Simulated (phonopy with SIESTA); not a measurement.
# How the atoms of Y₂C vibrate

A single layer of Y₂C with a hexagonal cell, 2.7 Å from its lowest to its highest nuclei, with a = 3.463 Å in the plane. The arrows show how the atoms move in two of the vibrations at the zone centre; half a period later all arrows turn round. Modes computed with LDA in SIESTA and phonopy from the forces in 1 × 1 × 1 supercells with displaced atoms (12 × 12 × 1 k-points for the unit cell).

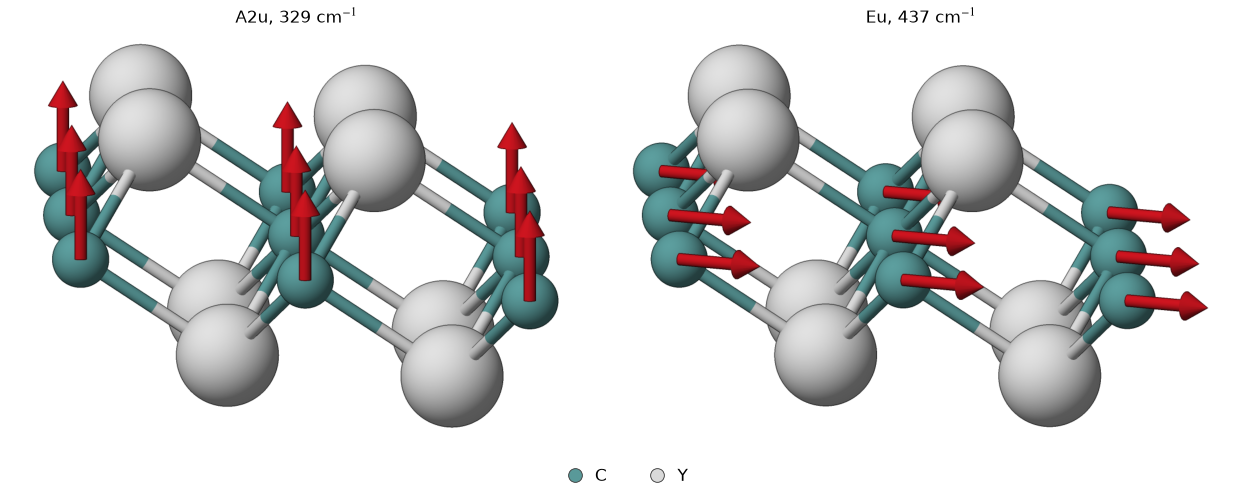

- The A2u mode at 329 cm⁻¹: C has 94 % of the kinetic energy.
- The Eu mode at 437 cm⁻¹ is twofold, so the motion can also point elsewhere; in it C has 94 % of the kinetic energy.

The run (SIESTA, forces on displaced supercells, LDA, Y2C, 3 atoms, k-mesh 12×12×1, basis TZP, supercell 1×1×1) took 42 s on 2 threads of Arm Neoverse V1, shared host.
